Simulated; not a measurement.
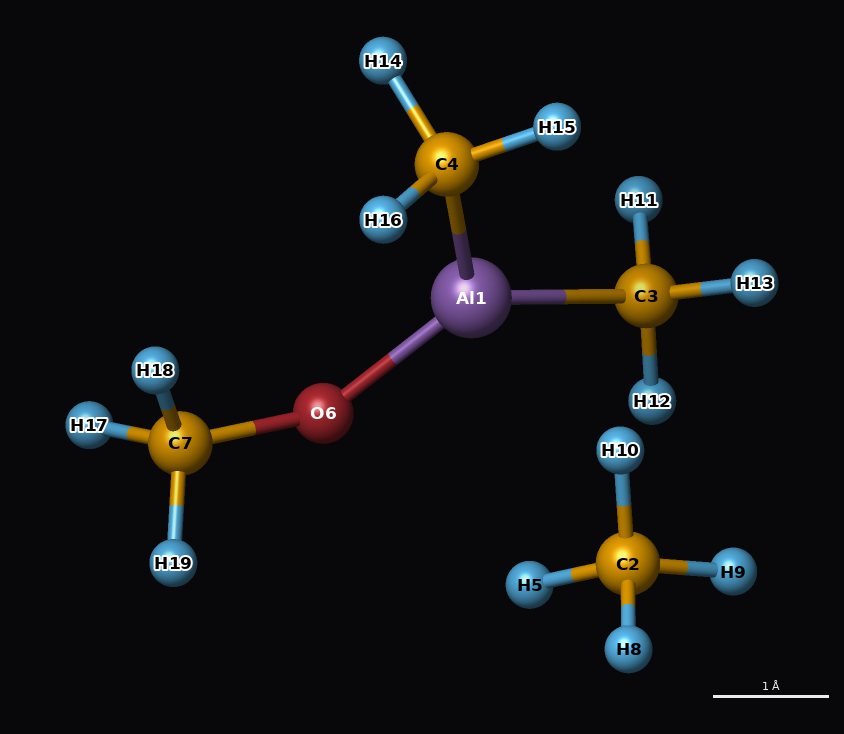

Numbered structure. The geometry was computed by an optimisation with PBE0-D4/def2-TZVP. No frequency run is at hand to confirm it as a minimum.

Give these bond angles: C3–Al1–C4, C3–Al1–O6, C4–Al1–O6, Al1–C3–H11, Al1–C3–H12, Al1–C3–H13, Al1–C4–H14, Al1–C4–H15, Al1–C4–H16, Al1–O6–C7, O6–C7–H17, O6–C7–H18, O6–C7–H19.

```json
{"angle": "C3–Al1–C4", "degrees": "125.0"}
{"angle": "C3–Al1–O6", "degrees": "115.9"}
{"angle": "C4–Al1–O6", "degrees": "118.8"}
{"angle": "Al1–C3–H11", "degrees": "110.8"}
{"angle": "Al1–C3–H12", "degrees": "111.6"}
{"angle": "Al1–C3–H13", "degrees": "112.0"}
{"angle": "Al1–C4–H14", "degrees": "110.7"}
{"angle": "Al1–C4–H15", "degrees": "112.1"}
{"angle": "Al1–C4–H16", "degrees": "112.4"}
{"angle": "Al1–O6–C7", "degrees": "133.2"}
{"angle": "O6–C7–H17", "degrees": "110.3"}
{"angle": "O6–C7–H18", "degrees": "112.9"}
{"angle": "O6–C7–H19", "degrees": "110.6"}
```

Time and hardware: the PBE0-D4/def2-TZVP run behind this (19 atoms in its input) took 38 s of wall time on one NVIDIA H100 GPU, with 4 threads of AMD EPYC 7R13. The host and GPU were shared, so the time is rough. The program was a development build.
